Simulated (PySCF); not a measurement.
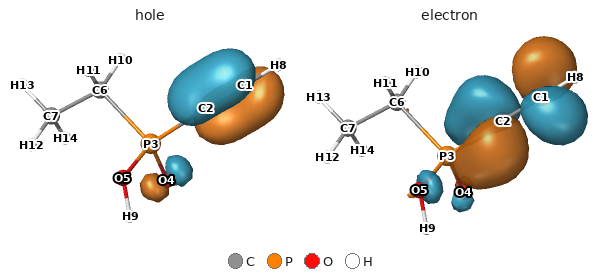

Figure. C4H7O2P, SMILES `C#CP(=O)(O)CC`. Leading natural transition orbital pair of S₁ (TDA singlet states); the surfaces enclose about 70 % of each orbital's density.

Method: CAM-B3LYP/6-31+G*; geometry: GFN2-xTB; program: PySCF. No frequency check shows the geometry to be a minimum. GFN2-xTB bond lengths at metals and heavier atoms can be off by up to 0.1 Å and shapes distorted, which carries into these values.

Input script:

```python
import numpy as np
from pyscf import gto, scf, dft, tdscf
from pyscf.scf import atom_ks, atom_hf
from scipy.linalg import block_diag

def solve(mol, dm0=None, hcore=None):
    mf = (dft.UKS if mol.spin else dft.RKS)(mol, xc='camb3lyp')
    mf.grids.level = 3
    mf = mf.density_fit(auxbasis='def2-universal-jkfit')
    mf.conv_tol, mf.max_cycle = 1e-8, 80
    if hcore is not None:
        mf.get_hcore = lambda *args: hcore
    mf.kernel(dm0)
    if not mf.converged:
        mf = mf.newton().run(mf.mo_coeff, mf.mo_occ, max_cycle=30)
    assert mf.converged, 'SCF not converged'
    return mf

mol = gto.M(atom='''
C      2.84673     0.83541     0.00683
C      1.73205     0.39197    -0.00945
P      0.09213    -0.29485    -0.11697
O     -0.13699    -1.15986    -1.27798
O     -0.07179    -1.10480     1.26671
C     -1.01905     1.14448     0.09318
C     -2.45911     0.66945    -0.00815
H      3.82220     1.22766     0.03842
H     -0.09453    -2.04082     1.05861
H     -0.78305     1.85780    -0.69853
H     -0.81440     1.61165     1.05608
H     -2.69087    -0.00789     0.81186
H     -3.15025     1.50922     0.02884
H     -2.60459     0.13457    -0.94502
''', basis='6-31+g*', charge=0, spin=0, verbose=4)
mf = solve(mol)
td = mf.TDA()
td.nstates, td.singlet, td.conv_tol = 4, True, 1e-5
td.kernel()
td.analyze()
x, y = np.array([p[0] for p in td.xy]), np.array([p[1] + 0 * p[0] for p in td.xy])
f, mu = td.oscillator_strength(), td.transition_dipole()
nto = [td.get_nto(state=i + 1, verbose=4) for i in range(len(td.e))]
# spherically averaged free atoms, for the promolecule
atm = atom_ks.get_atm_nrks(mol, xc='camb3lyp')
pro = block_diag(*[(atm[a[0]][2] * atm[a[0]][3]) @ atm[a[0]][2].T for a in mol._atom])
np.savez('result.npz', e=td.e, f=f, ok=td.converged, w=[n[0] for n in nto], nto=[n[1] for n in nto], x=x, y=y, c=mf.mo_coeff, occ=mf.mo_occ, eps=mf.mo_energy, pro=pro, mu=mu)
```

Run with:

```sh
OMP_NUM_THREADS=1 python input.py
```

The run took 11 min on 1 thread of AMD EPYC (Zen 3) (shared host), peak memory 0.81 GiB.

### Give its energy and the atoms that hole and electron lie on.

6.18 eV (200 nm), f = 0.000 (very weak); the leading pair carries 75 %; hole on C1 (43 %), C2 (41 %) and O4 (6 %), electron on C1 (38 %), C2 (31 %) and P3 (14 %) (shares are of the whole state, not of the leading pair alone); their centroids lie 0.1 Å apart. The HOMO–LUMO gap is 10.19 eV.
